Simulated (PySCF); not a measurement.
```xyz
13
charge 0, multiplicity 1
C    -1.9778   -0.1200   -0.8278
S    -1.3006   -1.3987    0.2698
Si    0.4231   -0.3502    1.0717
O     1.5118   -1.4902    1.4609
Si    1.4580    1.0167   -0.4677
H    -2.2137    0.7726   -0.2557
H    -2.8824   -0.5247   -1.2705
H    -1.2551    0.1069   -1.6057
H    -0.0859    0.2633    2.3055
H     1.2513   -2.3557    1.7692
H     1.9588    0.3109   -1.6511
H     0.5312    2.0430   -0.9637
H     2.5769    1.7264    0.1474
```

Geometry: an image of a reaction path computed with GFN2-xTB, not a minimum.

Describe the molecule in this file.

It has 13 atoms: 1 carbon, 8 hydrogen, 1 oxygen, 1 sulfur and 2 silicon (CH8OSSi2). As SMILES it reads `CS[Si@@H](O)[SiH3]`. It has no ring. Among its groups: Si–H bond, Si–O bond. Coordination: 1 C tetrahedral; 1 S bent; 2 Si tetrahedral; 1 O bent.

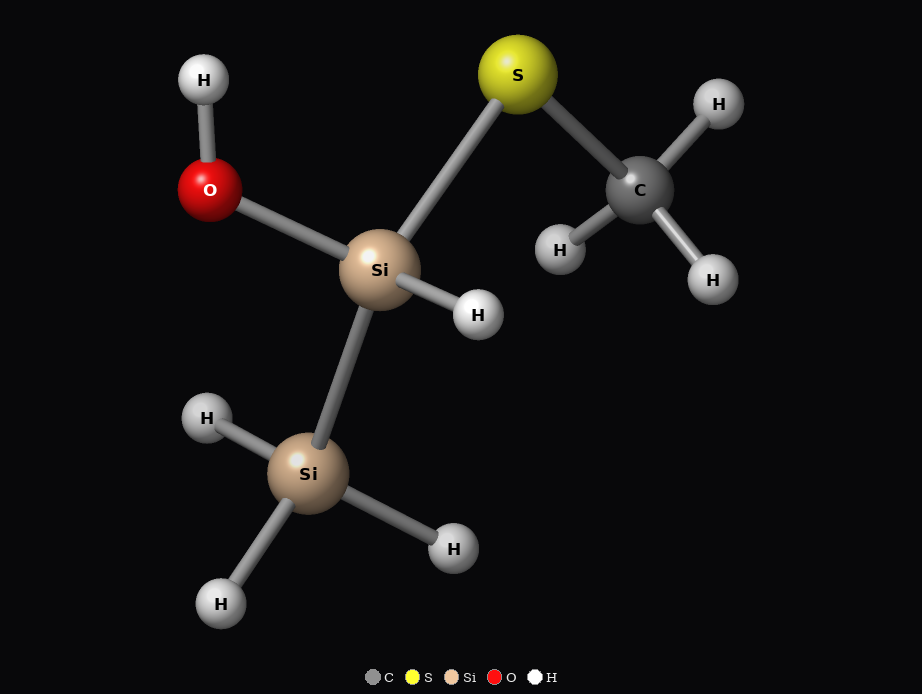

The PBE0/pcSseg-1 NMR shielding run behind this (13 atoms in its input) took 12 s of wall time on one thread of Arm Neoverse V1, with a peak memory of 0.73 GiB. The host was shared with other jobs.
